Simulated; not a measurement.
Geometry relaxation, with input and output: C4H10S (charge +1)

System: C4H10S, charge +1, multiplicity 2.
Method: HF/3-21G, UHF.

The geometry was optimised with HF/3-21G. Figures and captions count atoms from 1; the log counts them from 0 in places.

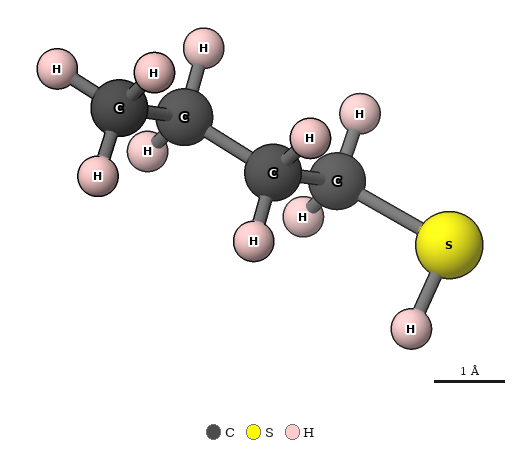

Fig. 1: The starting structure (ball-and-stick view, seen at a tilt). Bond lengths as drawn: C–C 1.53 to 1.54 Å, C–H 1.08 to 1.09 Å, C–S 1.90 Å and H–S 1.35 Å.

### Results in brief

```json
{"quantity": "outcome", "value": "converged"}
{"quantity": "total energy", "value": "−551.683113 hartree"}
{"quantity": "basis functions", "value": "69"}
{"quantity": "largest force", "value": "0.003 eV/Å"}
{"quantity": "⟨S²⟩", "value": "0.761"}
{"quantity": "SCF solution under orbital rotations", "value": "stable"}
{"quantity": "hardware", "value": "1 thread of Arm Neoverse V2, 24 GiB of memory available, shared host"}
{"quantity": "wall time", "value": "11 s"}
{"quantity": "peak memory", "value": "0.17 GiB"}
```

### Input
```yaml
crystal:
  periodic: [false, false, false]
  atoms:
    - {symbol: C, position_ang: [-2.204381, 0.037194, 0.150669]}
    - {symbol: C, position_ang: [-0.864994, 0.013569, -0.610956]}
    - {symbol: C, position_ang: [0.338330, 0.095311, 0.350086]}
    - {symbol: C, position_ang: [1.662242, 0.069478, -0.415394]}
    - {symbol: S, position_ang: [3.170158, 0.232192, 0.722211]}
    - {symbol: H, position_ang: [-2.270040, -0.802859, 0.833779]}
    - {symbol: H, position_ang: [-3.041352, -0.018774, -0.536128]}
    - {symbol: H, position_ang: [-2.299355, 0.951110, 0.726961]}
    - {symbol: H, position_ang: [-0.796989, -0.897358, -1.197339]}
    - {symbol: H, position_ang: [-0.827108, 0.848163, -1.303855]}
    - {symbol: H, position_ang: [0.300235, -0.739644, 1.042456]}
    - {symbol: H, position_ang: [0.280776, 1.006615, 0.933396]}
    - {symbol: H, position_ang: [1.745852, 0.917575, -1.078223]}
    - {symbol: H, position_ang: [1.776383, -0.836718, -0.990258]}
    - {symbol: H, position_ang: [3.008143, -0.926355, 1.401895]}
basis:
  gaussian:
    orbitals: 3-21G.json
total_charge: 1
magnetization:
  spin_polarized: true
  initial_magnetization: 1
hamiltonian:
  xc: hf
relax: {}
```

Launched with:
```bash
dft run input.yaml --threads 1 --pin off --max-ram 3480MiB --events-out events.jsonl --progress --plain --runs-dir runs
```

### The program's output
```
The last accepted step is kept in runs//last_step.txt (removed where the run ends without a failure and the disk answers)
Functional definition: HF
  name "HF"
  exchange = exact_x
  correlation = 0
925 factors; integrals over basis functions are off by at most 5.3e-4 eV
mean field evaluation 1: about -15008.2720 eV, gradient 2.5e1 eV
mean field evaluation 2: about -15008.2569 eV, gradient 2.5e1 eV
mean field evaluation 4: about -15011.9179 eV, gradient 2.3e0 eV
mean field evaluation 8: about -15011.9928 eV, gradient 1.2e-3 eV
mean field -15011.99274627 eV, -551.6805579313 hartree, gradient 3.3e-5 eV, S^2 0.759418; 0 other end points of the search recorded, 0 dependent functions left out
the calculation of the forces begins
reference -15011.99274627 eV, -551.6805579313 hartree; 25, 24 occupied and 44, 45 virtual orbitals, 925 factors
relax step   1: F+E_penalty+E_count = -15011.99274627 eV  Δ(F+E_penalty+E_count) = +0.000e0 eV  max|allowed force component| = 1.305e0 eV/Å  Δτ_max = 0.0000 Å  (40 SCF iters, accepted)
these checks for a lower state are left out or cut short: starts, cluster_reference, orbital_swaps, neighbouring_geometries, increment
925 factors; integrals over basis functions are off by at most 5.3e-4 eV
mean field evaluation 16: about -15012.0277 eV, gradient 4.8e-3 eV
mean field -15012.02769117 eV, -551.6818421328 hartree, gradient 7.4e-5 eV, S^2 0.759477; 0 other end points of the search recorded, 0 dependent functions left out
the calculation of the forces begins
reference -15012.02769117 eV, -551.6818421328 hartree; 25, 24 occupied and 44, 45 virtual orbitals, 925 factors
relax step   2: F+E_penalty+E_count = -15012.02769117 eV  Δ(F+E_penalty+E_count) = -3.494e-2 eV  max|allowed force component| = 6.660e-1 eV/Å  Δτ_max = 0.0659 Å  (49 SCF iters, accepted)
these checks for a lower state are left out or cut short: starts, cluster_reference, orbital_swaps, neighbouring_geometries, increment
925 factors; integrals over basis functions are off by at most 5.3e-4 eV
mean field -15012.05391367 eV, -551.6828057917 hartree, gradient 8.0e-5 eV, S^2 0.760098; 0 other end points of the search recorded, 0 dependent functions left out
the calculation of the forces begins
reference -15012.05391367 eV, -551.6828057917 hartree; 25, 24 occupied and 44, 45 virtual orbitals, 925 factors
relax step   3: F+E_penalty+E_count = -15012.05391367 eV  Δ(F+E_penalty+E_count) = -2.622e-2 eV  max|allowed force component| = 3.162e-1 eV/Å  Δτ_max = 0.0433 Å  (50 SCF iters, accepted)
these checks for a lower state are left out or cut short: starts, cluster_reference, orbital_swaps, neighbouring_geometries, increment
925 factors; integrals over basis functions are off by at most 5.3e-4 eV
mean field evaluation 32: about -15012.0598 eV, gradient 8.1e-5 eV
mean field -15012.05980529 eV, -551.6830223049 hartree, gradient 8.1e-5 eV, S^2 0.761121; 0 other end points of the search recorded, 0 dependent functions left out
the calculation of the forces begins
reference -15012.05980529 eV, -551.6830223049 hartree; 25, 24 occupied and 44, 45 virtual orbitals, 925 factors
relax step   4: F+E_penalty+E_count = -15012.05980529 eV  Δ(F+E_penalty+E_count) = -5.892e-3 eV  max|allowed force component| = 2.498e-1 eV/Å  Δτ_max = 0.0289 Å  (50 SCF iters, accepted)
these checks for a lower state are left out or cut short: starts, cluster_reference, orbital_swaps, neighbouring_geometries, increment
925 factors; integrals over basis functions are off by at most 5.3e-4 eV
mean field -15012.06222346 eV, -551.6831111711 hartree, gradient 8.1e-5 eV, S^2 0.761247; 0 other end points of the search recorded, 0 dependent functions left out
the calculation of the forces begins
reference -15012.06222346 eV, -551.6831111711 hartree; 25, 24 occupied and 44, 45 virtual orbitals, 925 factors
relax step   5: F+E_penalty+E_count = -15012.06222346 eV  Δ(F+E_penalty+E_count) = -2.418e-3 eV  max|allowed force component| = 2.170e-2 eV/Å  Δτ_max = 0.0116 Å  (49 SCF iters, accepted)
these checks for a lower state are left out or cut short: starts, cluster_reference, orbital_swaps, neighbouring_geometries, increment
925 factors; integrals over basis functions are off by at most 5.3e-4 eV
mean field -15012.06226140 eV, -551.6831125650 hartree, gradient 8.1e-5 eV, S^2 0.761235; 0 other end points of the search recorded, 0 dependent functions left out
the calculation of the forces begins
reference -15012.06226140 eV, -551.6831125650 hartree; 25, 24 occupied and 44, 45 virtual orbitals, 925 factors
relax step   6: F+E_penalty+E_count = -15012.06226140 eV  Δ(F+E_penalty+E_count) = -3.793e-5 eV  max|allowed force component| = 2.521e-2 eV/Å  Δτ_max = 0.0059 Å  (47 SCF iters, accepted)
these checks for a lower state are left out or cut short: starts, cluster_reference, orbital_swaps, neighbouring_geometries, increment
925 factors; integrals over basis functions are off by at most 5.3e-4 eV
mean field -15012.06228552 eV, -551.6831134516 hartree, gradient 8.1e-5 eV, S^2 0.761208; 0 other end points of the search recorded, 0 dependent functions left out
the calculation of the forces begins
reference -15012.06228552 eV, -551.6831134516 hartree; 25, 24 occupied and 44, 45 virtual orbitals, 925 factors
relax step   7: F+E_penalty+E_count = -15012.06228552 eV  Δ(F+E_penalty+E_count) = -2.412e-5 eV  max|allowed force component| = 1.962e-3 eV/Å  Δτ_max = 0.0028 Å  (49 SCF iters, accepted)
925 factors; integrals over basis functions are off by at most 5.3e-4 eV
mean field evaluation 64: about -15011.9808 eV, gradient 2.4e0 eV
```

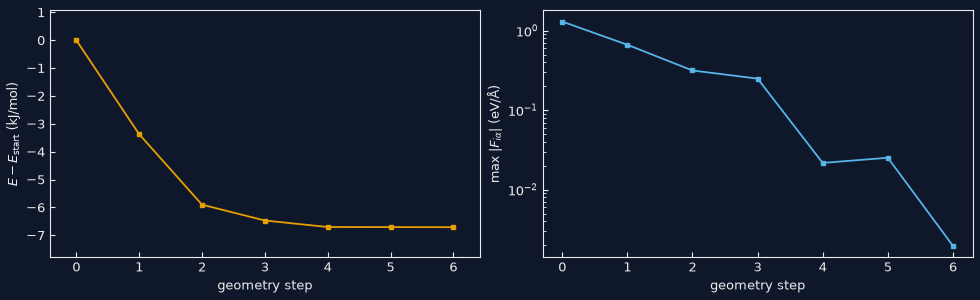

Fig. 2: Progress of the relaxation, step by step (the first geometry is step 0 here and step 1 in the log).

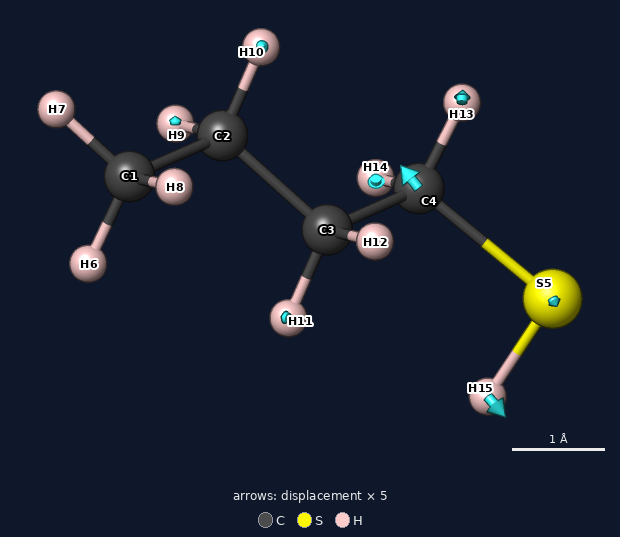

Fig. 3: The starting structure with the displacements as teal arrows, magnified 5 times (ball-and-stick view, seen at a tilt). The two geometries are laid on each other by the best rigid fit. The atom that moves furthest after the best rigid fit is C4 (0.067 Å). By element the largest moves are C 0.067 Å, H 0.063 Å, S 0.022 Å. Among the contacts that change: C4–S5 1.896 → 1.979 Å, C2–C3 1.542 → 1.554 Å, S5–H15 1.353 → 1.358 Å. Among the angles that change: S5–C4–H14 107.9° → 103.9°, C3–C4–S5 112.7° → 109.2°, H13–C4–H14 108.9° → 112.2°. The energy falls by 6.71 kJ/mol in 6 geometry steps. The largest force component goes from 1.3 to 0.002 eV/Å. (Atoms are counted from 1 in the order of the input.)

```
mean field -15012.06228552 eV, -551.6831134516 hartree, gradient 8.1e-5 eV, S^2 0.761208; 1 other end points of the search recorded, 0 dependent functions left out
the calculation of the forces begins
reference -15012.06228552 eV, -551.6831134516 hartree; 25, 24 occupied and 44, 45 virtual orbitals, 925 factors
Total energy: -15012.06228552 eV, -551.6831134516 hartree
Atom 0 at    -2.200237     0.038482     0.159598 Å, force     0.000630     0.000291     0.000664 eV/Å
Atom 1 at    -0.870611     0.021648    -0.620457 Å, force     0.001102     0.000379     0.000091 eV/Å
Atom 2 at     0.333721     0.091180     0.359611 Å, force    -0.000698    -0.000514    -0.000488 eV/Å
Atom 3 at     1.621521     0.065358    -0.467948 Å, force    -0.001962     0.001767     0.001503 eV/Å
Atom 4 at     3.176954     0.235761     0.743262 Å, force     0.000680    -0.000154    -0.001380 eV/Å
Atom 5 at    -2.267899    -0.811429     0.828283 Å, force    -0.000638     0.000029     0.000188 eV/Å
Atom 6 at    -3.032524    -0.009029    -0.530895 Å, force    -0.000261    -0.000294    -0.000319 eV/Å
Atom 7 at    -2.296169     0.947664     0.741092 Å, force     0.000146    -0.000165     0.000231 eV/Å
Atom 8 at    -0.804388    -0.885106    -1.210574 Å, force    -0.000306    -0.000411     0.000151 eV/Å
Atom 9 at    -0.833618     0.867307    -1.297038 Å, force     0.000221     0.000749    -0.000375 eV/Å
Atom 10 at     0.292461    -0.757614     1.031012 Å, force     0.000735    -0.000267    -0.000304 eV/Å
Atom 11 at     0.269513     1.005018     0.936270 Å, force    -0.000299    -0.000015    -0.000931 eV/Å
Atom 12 at     1.750410     0.919707    -1.110762 Å, force    -0.000717     0.000430    -0.000327 eV/Å
Atom 13 at     1.797272    -0.865234    -0.985502 Å, force     0.001767    -0.000957     0.000171 eV/Å
Atom 14 at     3.041494    -0.914214     1.453349 Å, force    -0.000401    -0.000868     0.001123 eV/Å
Dipole moment:     1.057881    -0.251799     0.153794 e Å
```

### Trajectory as extended XYZ (Å, eV, eV/Å), 7 frames, from step=1 to step=7
```
15
Properties=species:S:1:pos:R:3:forces:R:3 step=1 energy=-15011.99275
C    -2.2044    0.0372    0.1507    0.0859   0.0166   0.2761
C    -0.8650    0.0136   -0.6110    0.0564   0.0052  -0.5677
C     0.3383    0.0953    0.3501    0.0816  -0.0263   1.0780
C     1.6622    0.0695   -0.4154   -0.7054   0.3537  -1.3054
S     3.1702    0.2322    0.7222    0.0915  -0.1001   0.1930
H    -2.2700   -0.8029    0.8338   -0.0326   0.0068  -0.0338
H    -3.0414   -0.0188   -0.5361    0.1338   0.0019  -0.0218
H    -2.2994    0.9511    0.7270   -0.0331  -0.0106  -0.0333
H    -0.7970   -0.8974   -1.1973   -0.0002   0.0095   0.0345
H    -0.8271    0.8482   -1.3039   -0.0124  -0.0129   0.0313
H     0.3002   -0.7396    1.0425   -0.0834  -0.0255  -0.0326
H     0.2808    1.0066    0.9334   -0.1277   0.0404  -0.0309
H     1.7459    0.9176   -1.0782    0.1270   0.0279   0.0750
H     1.7764   -0.8367   -0.9903    0.2970  -0.1927   0.1551
H     3.0081   -0.9264    1.4019    0.1215  -0.0938   0.1827
15
Properties=species:S:1:pos:R:3:forces:R:3 step=2 energy=-15012.02769
C    -2.1784    0.0371    0.1600   -0.1480  -0.0157  -0.1328
C    -0.8483    0.0173   -0.6172   -0.2255   0.0081   0.1438
C     0.3325    0.0965    0.3764    0.0708   0.0021  -0.2144
C     1.6207    0.0800   -0.4655   -0.2100  -0.3502  -0.0823
S     3.1170    0.2125    0.7134    0.6660   0.2866   0.3048
H    -2.2513   -0.8094    0.8335    0.0200   0.0094  -0.0291
H    -3.0043   -0.0150   -0.5380   -0.0548   0.0011   0.0499
H    -2.2808    0.9493    0.7368    0.0206  -0.0093  -0.0279
H    -0.7755   -0.8928   -1.2031   -0.0023   0.0117   0.0509
H    -0.8092    0.8581   -1.3013   -0.0007  -0.0072   0.0527
H     0.2947   -0.7492    1.0555    0.0345   0.0136  -0.1107
H     0.2599    1.0104    0.9547    0.0318  -0.0099  -0.0766
H     1.7211    0.9286   -1.1246    0.0579   0.0116   0.1364
H     1.7783   -0.8492   -0.9994   -0.1422   0.0785   0.0364
H     3.0015   -0.9247    1.4481   -0.1180  -0.0303  -0.1013
15
Properties=species:S:1:pos:R:3:forces:R:3 step=3 energy=-15012.05391
C    -2.1937    0.0377    0.1569   -0.0355  -0.0033   0.0037
C    -0.8599    0.0176   -0.6150   -0.0821  -0.0018  -0.0755
C     0.3326    0.0958    0.3673    0.1304   0.0123   0.1092
C     1.6324    0.0746   -0.4557   -0.3162  -0.1033  -0.2455
S     3.1570    0.2232    0.7260    0.2195   0.0645   0.1265
H    -2.2646   -0.8075    0.8319    0.0038   0.0055  -0.0140
H    -3.0219   -0.0159   -0.5382   -0.0028   0.0005   0.0091
H    -2.2949    0.9504    0.7326    0.0038  -0.0053  -0.0131
H    -0.7892   -0.8926   -1.2003   -0.0042   0.0057   0.0205
H    -0.8218    0.8576   -1.2997   -0.0012  -0.0044   0.0240
H     0.2936   -0.7489    1.0464    0.0127   0.0061  -0.0554
H     0.2638    1.0098    0.9450    0.0080  -0.0046  -0.0399
H     1.7388    0.9255   -1.1099    0.0575   0.0117   0.0895
H     1.7811   -0.8512   -0.9952    0.0303   0.0233   0.0803
H     3.0246   -0.9265    1.4372   -0.0241  -0.0070  -0.0196
15
Properties=species:S:1:pos:R:3:forces:R:3 step=4 energy=-15012.05981
C    -2.2011    0.0387    0.1596    0.0418   0.0002  -0.0389
C    -0.8709    0.0205   -0.6202   -0.0106  -0.0124   0.0272
C     0.3330    0.0913    0.3610    0.0400   0.0162  -0.2498
C     1.6214    0.0651   -0.4663   -0.0574   0.0317   0.1193
S     3.1751    0.2355    0.7433    0.0193  -0.0160   0.0177
H    -2.2673   -0.8103    0.8274   -0.0113  -0.0274   0.0401
H    -3.0342   -0.0092   -0.5292   -0.0056  -0.0009  -0.0215
H    -2.2949    0.9483    0.7384   -0.0134   0.0329   0.0384
H    -0.8053   -0.8873   -1.2073    0.0058  -0.0187  -0.0266
H    -0.8330    0.8650   -1.2967   -0.0001   0.0211  -0.0299
H     0.2961   -0.7578    1.0239   -0.0405  -0.0974   0.1655
H     0.2694    1.0066    0.9273   -0.0209   0.0884   0.1428
H     1.7535    0.9217   -1.0995   -0.0049   0.0812  -0.1205
H     1.7894   -0.8629   -0.9844    0.0596  -0.0896  -0.0687
H     3.0468   -0.9156    1.4522   -0.0018  -0.0091   0.0048
15
Properties=species:S:1:pos:R:3:forces:R:3 step=5 energy=-15012.06222
C    -2.1999    0.0377    0.1592   -0.0087   0.0005   0.0054
C    -0.8704    0.0212   -0.6205   -0.0019   0.0060  -0.0004
C     0.3333    0.0939    0.3598   -0.0051  -0.0110   0.0153
C     1.6210    0.0667   -0.4678    0.0052   0.0077   0.0027
S     3.1765    0.2343    0.7463   -0.0049   0.0084  -0.0138
H    -2.2674   -0.8120    0.8283   -0.0012   0.0006  -0.0028
H    -3.0320   -0.0103   -0.5317    0.0019   0.0004   0.0058
H    -2.2963    0.9470    0.7408   -0.0007  -0.0030  -0.0054
H    -0.8031   -0.8864   -1.2092    0.0007  -0.0001  -0.0012
H    -0.8347    0.8661   -1.2982    0.0031  -0.0018  -0.0015
H     0.2917   -0.7535    1.0337    0.0056   0.0090  -0.0146
H     0.2679    1.0087    0.9350    0.0051  -0.0006  -0.0082
H     1.7512    0.9215   -1.1108    0.0009  -0.0217   0.0154
H     1.7959   -0.8650   -0.9840    0.0018   0.0112  -0.0013
H     3.0442   -0.9207    1.4483   -0.0017  -0.0056   0.0046
15
Properties=species:S:1:pos:R:3:forces:R:3 step=6 energy=-15012.06226
C    -2.2003    0.0381    0.1596    0.0008   0.0006  -0.0021
C    -0.8704    0.0220   -0.6203   -0.0042   0.0000   0.0019
C     0.3338    0.0922    0.3597    0.0010  -0.0003  -0.0015
C     1.6214    0.0654   -0.4680    0.0003   0.0015   0.0014
S     3.1761    0.2365    0.7443   -0.0034  -0.0252   0.0097
H    -2.2679   -0.8122    0.8279    0.0001  -0.0002  -0.0003
H    -3.0323   -0.0094   -0.5312    0.0002  -0.0005   0.0011
H    -2.2968    0.9469    0.7416    0.0016  -0.0005  -0.0009
H    -0.8037   -0.8847   -1.2105   -0.0011   0.0004   0.0003
H    -0.8339    0.8677   -1.2969    0.0007  -0.0002   0.0001
H     0.2928   -0.7561    1.0318   -0.0018  -0.0007   0.0002
H     0.2699    1.0065    0.9355   -0.0017   0.0015   0.0009
H     1.7505    0.9191   -1.1115   -0.0001  -0.0002   0.0004
H     1.7968   -0.8659   -0.9845    0.0036   0.0011   0.0002
H     3.0418   -0.9166    1.4519    0.0039   0.0228  -0.0116
15
Properties=species:S:1:pos:R:3:forces:R:3 step=7 energy=-15012.06229
C    -2.2002    0.0385    0.1596    0.0006   0.0003   0.0007
C    -0.8706    0.0216   -0.6205    0.0011   0.0004   0.0001
C     0.3337    0.0912    0.3596   -0.0007  -0.0005  -0.0005
C     1.6215    0.0654   -0.4679   -0.0020   0.0018   0.0015
S     3.1770    0.2358    0.7433    0.0007  -0.0002  -0.0014
H    -2.2679   -0.8114    0.8283   -0.0006   0.0000   0.0002
H    -3.0325   -0.0090   -0.5309   -0.0003  -0.0003  -0.0003
H    -2.2962    0.9477    0.7411    0.0001  -0.0002   0.0002
H    -0.8044   -0.8851   -1.2106   -0.0003  -0.0004   0.0002
H    -0.8336    0.8673   -1.2970    0.0002   0.0007  -0.0004
H     0.2925   -0.7576    1.0310    0.0007  -0.0003  -0.0003
H     0.2695    1.0050    0.9363   -0.0003   0.0000  -0.0009
H     1.7504    0.9197   -1.1108   -0.0007   0.0004  -0.0003
H     1.7973   -0.8652   -0.9855    0.0018  -0.0010   0.0002
H     3.0415   -0.9142    1.4533   -0.0004  -0.0009   0.0011
```

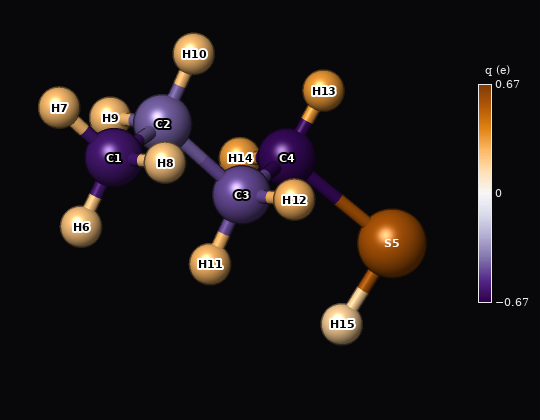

Fig. 4: Mulliken charges, as the colour of each atom (ball-and-stick view, seen at a tilt; atoms are numbered from 1 in the order of the input). By element: C −0.64 to −0.43, S +0.56 and H +0.18 to +0.34 e.
